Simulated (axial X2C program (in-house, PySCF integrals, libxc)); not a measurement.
**Relativistic diatomic calculation, with input and output: ZrP⁺**

ZrP⁺, single determinant with M_S = 1 and |Λ| = 0 (not the lowest found). Computed at this level: PBE0, spin-free X2C-1e, Zr dyall-cv3z, P dyall-v3z (cores contracted) (axial X2C program (in-house, PySCF integrals, libxc)).

**Input**
```
{"zs": [40, 15], "q": 1, "bas": ["dyall-cv3z", "dyall-v3z"], "levels": ["PBE0", "HF", "B97-3"], "cc": true, "r0": 2.29, "thr": -1.0, "nmax": 90, "npts": 10, "nst": 2, "ntry": 6}
```

The line is the task of a batch: nuclear charges, charge, bases, the levels to run, a first guess of the distance and further settings. This report covers PBE0 without spin-orbit coupling. The log is that of the reference distance 2.15 Å, started from orbitals converged before.

The run was one of a batch that the task file lists, launched with:
```bash
python <driver script> task.json out
```

**Log**
```
spin-free X2C-1e  PBE0
basis functions 207  fitting functions 1027  grid points 5080
iter        total energy     max residual
   1      -3939.788604040     3.68e-05
   2      -3939.788604050     1.52e-05
converged
one-electron -5722.07158200  Coulomb 1772.39826128  exact exchange -33.87880083  xc functional -103.91384369  nuclear repulsion 147.67736119
```

**The points of the curve**

| R (Å) | E (hartree) | dipole (D; origin at the first atom, positive when the second is positive) | highest filled (eV) | lowest empty (eV) |
| --- | --- | --- | --- | --- |
| 1.871 | −3939.732757 | −0.15 | −10.64 | −9.58 |
| 1.956 | −3939.764139 | −0.30 | −10.68 | −9.65 |
| 2.021 | −3939.778184 | −0.41 | −10.72 | −9.69 |
| 2.086 | −3939.785897 | −0.51 | −10.75 | −9.70 |
| 2.150 | −3939.788604 | −0.60 | −10.79 | −9.71 |
| 2.225 | −3939.786905 | −0.70 | −10.84 | −9.70 |
| 2.300 | −3939.781387 | −0.76 | −10.88 | −9.68 |
| 2.397 | −3939.771255 | −0.68 | −10.91 | −9.64 |
| 2.515 | −3939.758023 | −0.41 | −10.87 | −9.57 |

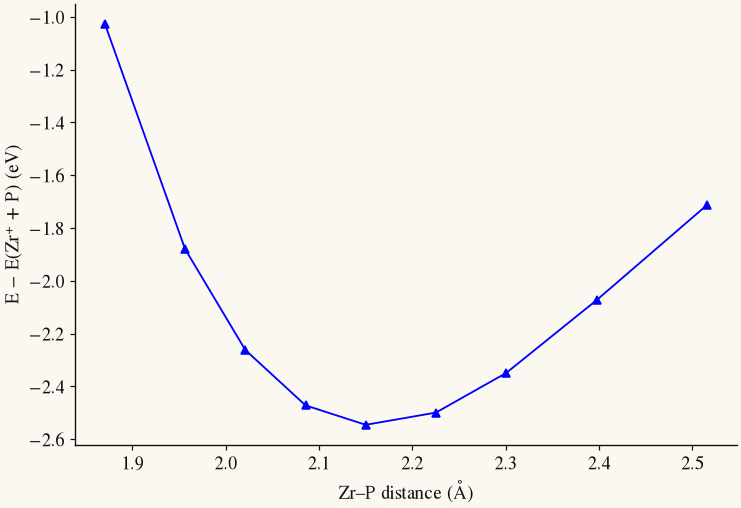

*Energy at 9 bond lengths, for one set of occupations held fixed; the line joins the points.*

A polynomial of degree 6 through 9 points gives rₑ = 2.160 Å, ωₑ = 539.1 cm⁻¹, ωₑxₑ = 2.3 cm⁻¹ and Bₑ = 0.1569 cm⁻¹. The minimum lies 2.55 eV below Zr⁺ + P, each computed as one determinant at the same level.

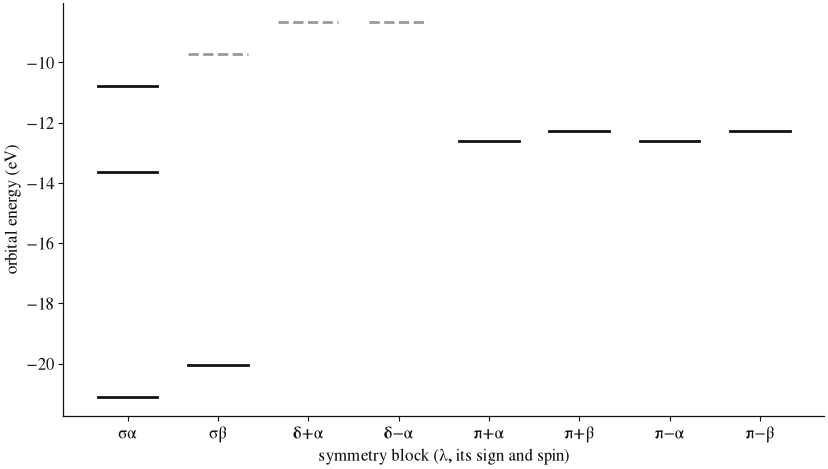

*Orbital energies near the frontier at 2.15 Å, filled (solid) and empty (dashed); a label such as π−α means λ = −1 and α spin.*

The highest filled orbital (σα; 54 % Zr s, 31 % Zr d) lies at −10.79 eV, the lowest empty one (σβ; 56 % P p, 27 % Zr d) at −9.71 eV.

**Key numbers**

- outcome: converged
- bond length rₑ: 2.160 Å
- ωₑ: 539.1 cm⁻¹
- energy at the minimum: −3939.78865 hartree
- depth below the fragments: 2.55 eV
- largest ⟨S²⟩ along the curve: 2.67
- hardware: 1 thread of Intel Xeon (Granite Rapids), 12 GiB of memory available, shared host
- wall time: 13 s
- peak memory: 0.57 GiB

**Notes**

⟨S²⟩ reaches 2.67 where a pure state of this multiplicity has 2.00, so the determinant is spin-contaminated. Limits: 9 of the 10 points asked for were kept.
